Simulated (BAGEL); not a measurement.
# C3H2F4 (SMILES F/C=C/C(F)(F)F): a chain of runs

Aim: a single-point energy (HF/6-31G*), then the energy (NEVPT2(2,2)/6-31G*) of C3H2F4. 

The results are computed with BAGEL 1.2.2.

2 further runs of the same task are left out: 2 set aside as unsound or not needed.

## 1. The structure to begin with

C3H2F4 has 9 atoms, charge 0, and is taken as a singlet. SMILES: `F/C=C/C(F)(F)F`. The C3–C4 distance was set to 2.376 Å, away from the relaxed value. At this shape a bond of the SMILES string is far longer than usual.

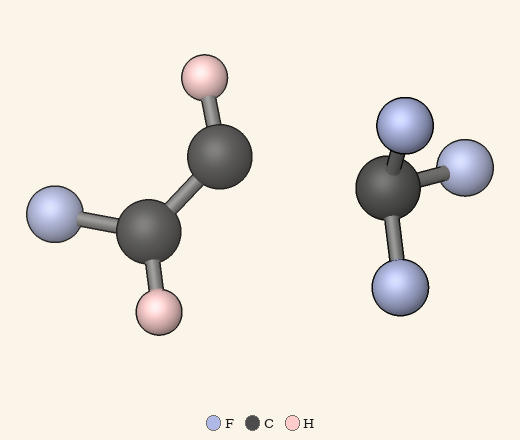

The structure, seen from a chosen angle (fluorine light blue, carbon dark grey, hydrogen pink).

## 2. The energy at HF/6-31G(d) (density fitting with svp-jkfit, spherical functions) (run 1)

calc.json

```json
{ "bagel" : [

{
  "title" : "molecule",
  "basis" : "6-31gs.json",
  "df_basis" : "svp-jkfit",
  "angstrom" : false,
  "geometry" : [
    { "atom" : "F", "xyz" : [     1.16496513,    -5.03770938,     3.91364548 ] },
    { "atom" : "C", "xyz" : [     1.09359018,    -3.33306303,     2.07981745 ] },
    { "atom" : "C", "xyz" : [    -0.41418450,    -1.35261116,     2.19868123 ] },
    { "atom" : "C", "xyz" : [    -0.54613085,     1.70627151,    -1.08627127 ] },
    { "atom" : "F", "xyz" : [    -2.87104200,     1.89023635,    -2.07733813 ] },
    { "atom" : "F", "xyz" : [     0.05824136,     4.01005553,    -0.22111685 ] },
    { "atom" : "F", "xyz" : [     1.04123909,     1.17323646,    -2.98255474 ] },
    { "atom" : "H", "xyz" : [     2.37448434,    -3.75509557,     0.53959618 ] },
    { "atom" : "H", "xyz" : [    -1.65380705,    -1.03664895,     3.79472502 ] }
  ]
},

{ "title" : "hf" },

{ "title" : "print", "file" : "orbitals.molden", "orbitals" : true }

]}
```

The basis set 6-31G* is read from a file made from the Basis Set Exchange's data (not shown).

On the command line:

```
$ BAGEL_NUM_THREADS=1 BAGEL calc.json > calc.out
```

The program printed:

```text
* using 1 threads per process

  ===============================================================
  ===============================================================

  *** Geometry ***

  { "atom" : "F", "xyz" : [      1.164965,     -5.037709,      3.913645 ] },
  { "atom" : "C", "xyz" : [      1.093590,     -3.333063,      2.079817 ] },
  { "atom" : "C", "xyz" : [     -0.414185,     -1.352611,      2.198681 ] },
  { "atom" : "C", "xyz" : [     -0.546131,      1.706272,     -1.086271 ] },
  { "atom" : "F", "xyz" : [     -2.871042,      1.890236,     -2.077338 ] },
  { "atom" : "F", "xyz" : [      0.058241,      4.010056,     -0.221117 ] },
  { "atom" : "F", "xyz" : [      1.041239,      1.173236,     -2.982555 ] },
  { "atom" : "H", "xyz" : [      2.374484,     -3.755096,      0.539596 ] },
  { "atom" : "H", "xyz" : [     -1.653807,     -1.036649,      3.794725 ] },

  Number of auxiliary basis functions:      569

  Since a DF basis is specified, we compute 2- and 3-index integrals:
    o Being stored without compression. Storage requirement is 0.047 GB

  Number of basis functions:      102
  Number of electrons      :       56

    * METHOD: MOLECULE                             0.99

  *** RHF ***

  === Nuclear Repulsion ===
   289.0842981073

      * DIIS with orbital gradients will be used.

  === RHF iteration (6-31gs.json) ===
      0       -511.97473278          0.02277168           0.30
      1       -512.18088009          0.01646950           0.29
      2       -512.33391823          0.00144067           0.28
      3       -512.33659058          0.00043914           0.29
      4       -512.33676141          0.00012499           0.28
      5       -512.33678409          0.00004839           0.24
      6       -512.33678710          0.00001627           0.24
      7       -512.33678754          0.00000474           0.22
      8       -512.33678758          0.00000223           0.21
      9       -512.33678759          0.00000090           0.21
     10       -512.33678759          0.00000028           0.21
     11       -512.33678759          0.00000013           0.20
     12       -512.33678759          0.00000005           0.23
     13       -512.33678759          0.00000002           0.16
     14       -512.33678759          0.00000000           0.15
    * SCF iteration converged.

    * Permanent dipole moment:
           (   -0.125929,     0.343775,    -0.193805) a.u.

    * METHOD: HF                                   4.10

    * METHOD: PRINT                                0.03

  ===============================================================
```

Run time: 5.4 s. Hardware: 1 thread of Intel Xeon Platinum 8259CL at 2.50GHz (Skylake/Cascade Lake), shared host; peak memory 0.18 GiB.

## 3. The energy at NEVPT2(2,2)/6-31G(d) (density fitting with svp-jkfit, spherical functions) (run 2)

job.json

```json
{ "bagel": [

{
  "title": "molecule",
  "basis": "6-31gs.json",
  "df_basis": "svp-jkfit",
  "geometry": [
    { "atom": "F", "xyz": [  1.16496513, -5.03770938,  3.91364548 ] },
    { "atom": "C", "xyz": [  1.09359018, -3.33306303,  2.07981745 ] },
    { "atom": "C", "xyz": [ -0.41418450, -1.35261116,  2.19868123 ] },
    { "atom": "C", "xyz": [ -0.54613085,  1.70627151, -1.08627127 ] },
    { "atom": "F", "xyz": [ -2.87104200,  1.89023635, -2.07733813 ] },
    { "atom": "F", "xyz": [  0.05824136,  4.01005553, -0.22111685 ] },
    { "atom": "F", "xyz": [  1.04123909,  1.17323646, -2.98255474 ] },
    { "atom": "H", "xyz": [  2.37448434, -3.75509557,  0.53959618 ] },
    { "atom": "H", "xyz": [ -1.65380705, -1.03664895,  3.79472502 ] }
  ]
},
{
  "title": "hf"
},
{
  "title": "nevpt2",
  "nstate": 1,
  "nact": 2,
  "nclosed": 27,
  "active": [27, 29],
  "maxiter": 200,
  "natocc": "true",
  "ncore": 7
},
{
  "title": "print",
  "file": "orbitals.molden",
  "orbitals": "true"
}

]}
```

The basis set 6-31G* is read from a file made from the Basis Set Exchange's data (not shown).

On the command line:

```
$ BAGEL_NUM_THREADS=1 BAGEL job.json > job.out
```

The program printed:

```text
* using 1 threads per process

  ===============================================================
  ===============================================================

  *** Geometry ***

  { "atom" : "F", "xyz" : [      1.164965,     -5.037709,      3.913645 ] },
  { "atom" : "C", "xyz" : [      1.093590,     -3.333063,      2.079817 ] },
  { "atom" : "C", "xyz" : [     -0.414185,     -1.352611,      2.198681 ] },
[... 5 lines of this table left out ...]
  { "atom" : "H", "xyz" : [     -1.653807,     -1.036649,      3.794725 ] },

  Number of auxiliary basis functions:      569

  Since a DF basis is specified, we compute 2- and 3-index integrals:
    o Being stored without compression. Storage requirement is 0.047 GB

  Number of basis functions:      102
  Number of electrons      :       56

    * METHOD: MOLECULE                             0.97

  *** RHF ***

[... 11 lines left out ...]
    * SCF iteration converged.
[... 1 line left out ...]
    * Permanent dipole moment:
[... 22 lines left out ...]
      0  0      -512.37168331     2.83e-03      0.04

      1  0      -512.39241941     6.64e-04      1.40
[... 13 lines of this table left out ...]
      8  0      -512.39317037     6.73e-09      0.90

    * Second-order optimization converged. *

     guess   0:   closed 1.                   open ..

  === FCI iteration ===

      0  0      -512.33298483     9.07e-02      0.00
      1  0      -512.39313105     2.16e-03      0.00
      2  0 *    -512.39317037     2.49e-16      0.00

     * ci vector, state   0, <S^2> = 0.0000
       2.     0.9490756325
       .2    -0.3150483199

  === DF-NEVPT2 calculation ===

    * 3-index integral transformation done
    * assembly done

      NEVPT2 correlation energy:   -1.0148464557      1.20

          (+0)     -0.9105683339
          (+0)'    -0.0208560244
          (+1)     -0.0316388960
          (+1)'    -0.0000000000
          (+2)     -0.0006016363
          (-1)     -0.0487408059
          (-1)'     0.0000000000
          (-2)     -0.0024407591

      NEVPT2 total energy:       -513.4080168235

    * METHOD: NEVPT2                              12.39

    * METHOD: PRINT                                0.07

  ===============================================================
```

Run time: 17 s. Hardware: 1 thread of Intel Xeon Platinum 8259CL at 2.50GHz (Skylake/Cascade Lake), shared host; peak memory 0.18 GiB.

## 4. Outcome

| quantity | value |
| --- | --- |
| run 1, HF/6-31G*: total energy | -512.33679 Eh |
| run 1, HF/6-31G*: dipole moment | 1.05 D |
| run 1, HF/6-31G*: HOMO energy | -11.17 eV |
| run 1, HF/6-31G*: LUMO energy | 1.44 eV |
| run 1, HF/6-31G*: HOMO–LUMO gap | 12.60 eV |
| run 2, NEVPT2(2,2)/6-31G*: total energy | -513.40802 Eh |
